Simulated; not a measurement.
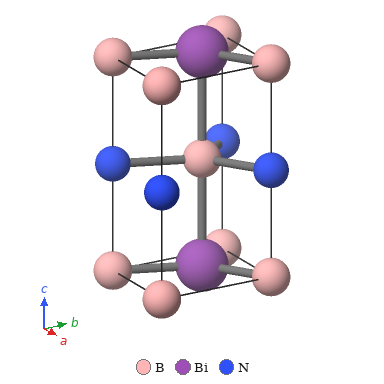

System: BiB₂N, space group P-6m2 (No. 187) (cell built by us, not taken from a database). The picture shows the cell.

Input of the run:
```
crystal:
  lattice:
    - [3.6805640182, 1.0e-10, 0.0]
    - [-1.8402820092, 3.18746194, 0.0]
    - [0.0, 0.0, 4.9362198786]
  atoms:
    - { symbol: B, position: [0.0, 0.0, 0.0] }
    - { symbol: B, position: [0.3333333333, 0.6666666667, 0.5] }
    - { symbol: Bi, position: [0.3333333333, 0.6666666667, 0.0] }
    - { symbol: "N", position: [0.0, 0.0, 0.5] }
basis:
  ecutwfc: 420
kpoints:
  mp_grid: { grid: [15, 15, 6] }
hamiltonian:
  xc: pbesol
scf:
  occupations: { method: fermi_dirac, width: 0.15 }
output:
  forces: true
  stress: true
  eigenvalues: true
elastic:
  mode: clamped_ion
  amplitude: 0.005
  stencil: two_point
```

Computed with an electronic-structure code: elastic stress-strain coefficients at zero temperature from small strains of the given cell, Voigt order xx yy zz yz xz xy, Cartesian axes of the cell vectors; plane waves with PAW datasets, Γ-centred k mesh. Level: PBEsol, no spin polarisation.

wave cutoff 420 eV; k mesh 15×15×6; occupations Fermi–Dirac; smearing width 0.15 eV; ions clamped; strain amplitude 0.005.

Describe the result: the stiffness matrix in Voigt order.

All six eigenvalues of the matrix are positive (the least is 9.2 GPa), so the crystal is mechanically stable as far as clamped-ion constants can tell (a necessary condition). Over all directions E runs from 33 to 146 GPa, a ratio of 4.4, a strong anisotropy. E is 146 GPa along x, 146 GPa along y and 108 GPa along z, and 37 GPa along the body diagonal x + y + z. The Hill averages are K = 108 GPa and G = 27 GPa with the ions clamped, Poisson's ratio 0.39; K/G = 4.01.

Stiffness matrix C (GPa), Voigt order:
```
       xx     yy     zz   yz   xz    xy
xx  193.6   79.7   72.5  0.0  0.0   0.0
yy   79.7  193.6   72.5  0.0  0.0   0.0
zz   72.5   72.5  146.3  0.0  0.0   0.0
yz    0.0    0.0    0.0  9.2  0.0   0.0
xz    0.0    0.0    0.0  0.0  9.2   0.0
xy    0.0    0.0    0.0  0.0  0.0  57.0
```

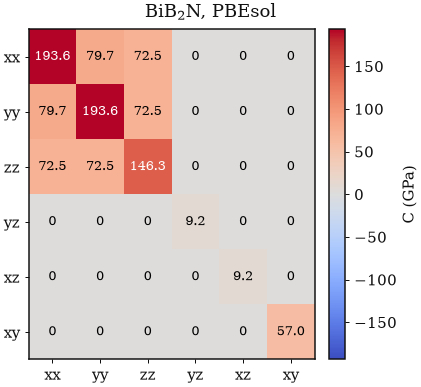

Note: metal sensitive to the k mesh.

The PBEsol elastic-constant run behind this (4 atoms in its input) took 1.9 min on one thread (processor not recorded). The program was a development build.
